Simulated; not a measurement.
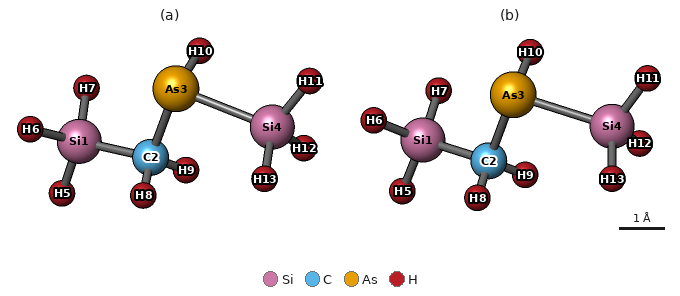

The structure of CH$_{9}$AsSi$_{2}$ before (left) and after (right) a relaxation, at one scale.

The picture is a ball-and-stick view, seen at a tilt.

The start comes from PBE-D4/def2-SVP.

All numbers below come from RKS PBE0-D4/def2-TZVP. Settings: force threshold 0.005 eV/Å; at most 150 steps.

Describe what moved and what it gained.

Answer. The energy falls by 4.85 kJ/mol in 16 geometry steps. The largest force component goes from 0.5 to 0.005 eV/Å. The atom that moves furthest after the best rigid fit is H7 (0.29 Å). Largest moves by element: H 0.29 Å, As 0.19 Å, C 0.12 Å, Si 0.09 Å. Among the contacts that change: As3–Si4 2.389 → 2.362 Å, C2–As3 2.015 → 1.989 Å, Si1–C2 1.895 → 1.872 Å, Si1–H5 1.507 → 1.489 Å.

The PBE0-D4/def2-TZVP relaxation behind this (13 atoms in its input) needed 89 s (wall time) on 4 threads of Arm Neoverse V1. The host was shared, so the time is rough. The program was a development build.
